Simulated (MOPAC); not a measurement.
**CoF2 (SMILES [F][Co][F]) at 3 levels**

Wanted: a comparison of 3 runs (PM6, PM6-D3H4, PM7) of CoF2. 

The calculation is run with MOPAC 23.2.5.

6 further runs of the same task are left out: 3 that didn't finish, 3 set aside as unsound or not needed.

## Step 1: The structure to begin with

The species is CoF2 (3 atoms), meant as a quartet with charge 0. As SMILES, `[F][Co][F]`. Geometry: a GFN2-xTB relaxation, a rough one for these elements and not checked as a minimum.

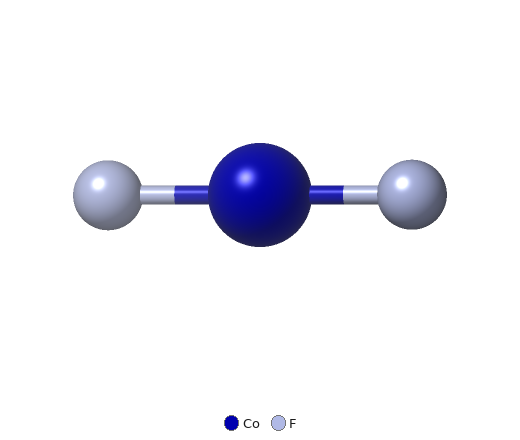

Viewed from a chosen angle; cobalt blue, fluorine light blue.

## Step 2: Energy and forces at PM6 (run 1)

Contents of job.mop:

```
PM6 QUARTET UHF DISP GRADIENTS 1SCF BONDS AUX(PRECISION=6) THREADS=1
CoF2 gradient

Co 0.000020 1 0.000010 1 0.000070 1
F -0.015840 1 -0.019580 1 1.616250 1
F 0.015830 1 0.019570 1 -1.616320 1
```

The run is started by

```console
$ mopac job.mop
```

job.out:

```text
MOPAC v23.2.5
PM6 CALCULATION RESULTS
[...]
           Empirical Formula: Co F2  =     3 atoms
      MOLECULAR POINT GROUP   :   D*h
[...]
     SCF FIELD WAS ACHIEVED
[...]
                              SUM =        -59.82876 KCAL/MOL = FINAL HEAT OF FORMATION
          TOTAL ENERGY            =      -1112.64497 EV
          ELECTRONIC ENERGY       =      -1842.48679 EV
          CORE-CORE REPULSION     =        729.84182 EV
          COSMO AREA              =         85.21 SQUARE ANGSTROMS
          COSMO VOLUME            =         70.41 CUBIC ANGSTROMS
          GRADIENT NORM           =        109.68370          =       63.32591 PER ATOM
          IONIZATION POTENTIAL    =          7.383487 EV
          ALPHA SOMO LUMO (EV)    =         -7.383 -1.317
          BETA  SOMO LUMO (EV)    =         -8.153 -5.061
          NO. OF ALPHA ELECTRONS  =         13
          NO. OF BETA  ELECTRONS  =         10
          MOLECULAR WEIGHT        =         96.9300         POINT GROUP:  D*h
[...]
                             CARTESIAN COORDINATES
   1   Co        0.000020000     0.000010000     0.000070000
   2    F       -0.015840000    -0.019580000     1.616250000
   3    F        0.015830000     0.019570000    -1.616320000
           Empirical Formula: Co F2  =     3 atoms
      MOLECULAR POINT GROUP   :   D*h
[...]
              NET ATOMIC CHARGES AND DIPOLE CONTRIBUTIONS
  ATOM NO.   TYPE          CHARGE      No. of ELECS.   s-Pop       p-Pop       d-Pop
    1         Co           1.067818        7.9322     0.90180     0.01904     7.01135
    2          F          -0.533855        7.5339     1.95533     5.57853
    3          F          -0.533963        7.5340     1.95535     5.57861
 DIPOLE           X         Y         Z       TOTAL
 POINT-CHG.     0.000     0.000     0.001     0.001
 HYBRID         0.000     0.000    -0.000     0.000
 SUM            0.000     0.000     0.001     0.001
[...]
                    (S**2)  =    3.751515
[...]
 * JOB ENDED NORMALLY *
[...]
```

Run time: 0.04 s. Hardware: 1 thread of Arm Neoverse N1, shared host.

## Step 3: Energy and gradient at PM6-D3H4 (run 2)

Contents of calc.mop:

```
DISP QUARTET GRADIENTS UHF BONDS 1SCF PM6-D3H4 THREADS=1 AUX(PRECISION=6)

[F][Co][F]
Co     0.000020 1     0.000010 1     0.000070 1
F     -0.015840 1    -0.019580 1     1.616250 1
F      0.015830 1     0.019570 1    -1.616320 1
```

The run is started by

```console
$ mopac calc.mop
```

calc.out:

```text
MOPAC v23.2.5
PM6-D3H4 CALCULATION RESULTS
[...]
           Empirical Formula: Co F2  =     3 atoms
      MOLECULAR POINT GROUP   :   D*h
[...]
     SCF FIELD WAS ACHIEVED
[...]
                              SUM =        -59.89636 KCAL/MOL = FINAL HEAT OF FORMATION
          TOTAL ENERGY            =      -1112.64497 EV
          ELECTRONIC ENERGY       =      -1842.48679 EV
          CORE-CORE REPULSION     =        729.84182 EV
          COSMO AREA              =         85.21 SQUARE ANGSTROMS
          COSMO VOLUME            =         70.41 CUBIC ANGSTROMS
          GRADIENT NORM           =        109.57376          =       63.26244 PER ATOM
          IONIZATION POTENTIAL    =          7.383487 EV
          ALPHA SOMO LUMO (EV)    =         -7.383 -1.317
          BETA  SOMO LUMO (EV)    =         -8.153 -5.061
          NO. OF ALPHA ELECTRONS  =         13
          NO. OF BETA  ELECTRONS  =         10
          MOLECULAR WEIGHT        =         96.9300         POINT GROUP:  D*h
[...]
                             CARTESIAN COORDINATES
   1   Co        0.000020000     0.000010000     0.000070000
   2    F       -0.015840000    -0.019580000     1.616250000
   3    F        0.015830000     0.019570000    -1.616320000
           Empirical Formula: Co F2  =     3 atoms
      MOLECULAR POINT GROUP   :   D*h
[...]
              NET ATOMIC CHARGES AND DIPOLE CONTRIBUTIONS
  ATOM NO.   TYPE          CHARGE      No. of ELECS.   s-Pop       p-Pop       d-Pop
    1         Co           1.067818        7.9322     0.90180     0.01904     7.01135
    2          F          -0.533855        7.5339     1.95533     5.57853
    3          F          -0.533963        7.5340     1.95535     5.57861
 DIPOLE           X         Y         Z       TOTAL
 POINT-CHG.     0.000     0.000     0.001     0.001
 HYBRID         0.000     0.000    -0.000     0.000
 SUM            0.000     0.000     0.001     0.001
[...]
                    (S**2)  =    3.751515
[...]
 * JOB ENDED NORMALLY *
[...]
```

Run time: 0.04 s. Hardware: 1 thread of Arm Neoverse N1, shared host.

## Step 4: Energy and gradient at PM7 (run 3)

Contents of run.mop:

```
UHF BONDS GRADIENTS 1SCF DISP QUARTET PM7 AUX(PRECISION=6) T=10M THREADS=1
PM7 gradient
[F][Co][F]
Co 0.000020 1 0.000010 1 0.000070 1
F -0.015840 1 -0.019580 1 1.616250 1
F 0.015830 1 0.019570 1 -1.616320 1
```

The run is started by

```console
$ mopac run.mop
```

run.out:

```text
MOPAC v23.2.5
PM7 CALCULATION RESULTS
[...]
           Empirical Formula: Co F2  =     3 atoms
      MOLECULAR POINT GROUP   :   D*h
[...]
     SCF FIELD WAS ACHIEVED
[...]
                              SUM =        -53.98434 KCAL/MOL = FINAL HEAT OF FORMATION
          TOTAL ENERGY            =      -1332.18095 EV
          ELECTRONIC ENERGY       =      -2430.77275 EV
          CORE-CORE REPULSION     =       1098.59180 EV
          COSMO AREA              =         85.21 SQUARE ANGSTROMS
          COSMO VOLUME            =         70.41 CUBIC ANGSTROMS
          GRADIENT NORM           =        122.56083          =       70.76053 PER ATOM
          IONIZATION POTENTIAL    =          8.852356 EV
          ALPHA SOMO LUMO (EV)    =         -8.852  1.150
          BETA  SOMO LUMO (EV)    =         -9.896 -1.983
          NO. OF ALPHA ELECTRONS  =         13
          NO. OF BETA  ELECTRONS  =         10
          MOLECULAR WEIGHT        =         96.9300         POINT GROUP:  D*h
[...]
                             CARTESIAN COORDINATES
   1   Co        0.000020000     0.000010000     0.000070000
   2    F       -0.015840000    -0.019580000     1.616250000
   3    F        0.015830000     0.019570000    -1.616320000
           Empirical Formula: Co F2  =     3 atoms
      MOLECULAR POINT GROUP   :   D*h
[...]
              NET ATOMIC CHARGES AND DIPOLE CONTRIBUTIONS
  ATOM NO.   TYPE          CHARGE      No. of ELECS.   s-Pop       p-Pop       d-Pop
    1         Co           1.120077        7.8799     0.90929     0.05937     6.91126
    2          F          -0.559984        7.5600     1.94733     5.61266
    3          F          -0.560093        7.5601     1.94736     5.61274
 DIPOLE           X         Y         Z       TOTAL
 POINT-CHG.     0.000     0.000     0.001     0.001
 HYBRID         0.000     0.000    -0.000     0.000
 SUM            0.000     0.000     0.001     0.001
[...]
                    (S**2)  =    3.766351
[...]
 * JOB ENDED NORMALLY *
[...]
```

It took 0.04 s on 1 thread of Arm Neoverse N1, shared host.

## Step 5: Overview of the runs

| run | level | heat of formation (kcal/mol) | dipole moment (D) | HOMO energy (eV) | LUMO energy (eV) | wall time |
| --- | --- | --- | --- | --- | --- | --- |
| 1 | PM6 | -59.83 | 0.00 | -7.38 | -5.06 | 0.04 s |
| 2 | PM6-D3H4 | -59.90 | 0.00 | -7.38 | -5.06 | 0.04 s |
| 3 | PM7 | -53.98 | 0.00 | -8.85 | -1.98 | 0.04 s |

## Step 6: Results

| quantity | value |
| --- | --- |
| run 3: total energy | -48.95675 Eh |
| run 3: dipole moment | 0.00 D |
| run 3: HOMO energy (over α and β) | -8.85 eV |
| run 3: LUMO energy (over α and β) | -1.98 eV |
| run 3: dispersion energy | -0.20 kJ/mol |
| run 3: heat of formation at this unrelaxed shape | -54.0 kcal/mol |
| run 3: ⟨S²⟩ | 3.766 |
| run 3: largest force on an atom | 3.764 eV/Å |

Force-field and semi-empirical energies have zeros of their own, so their totals don't compare. All runs together took 0.12 s, the longest 0.04 s.
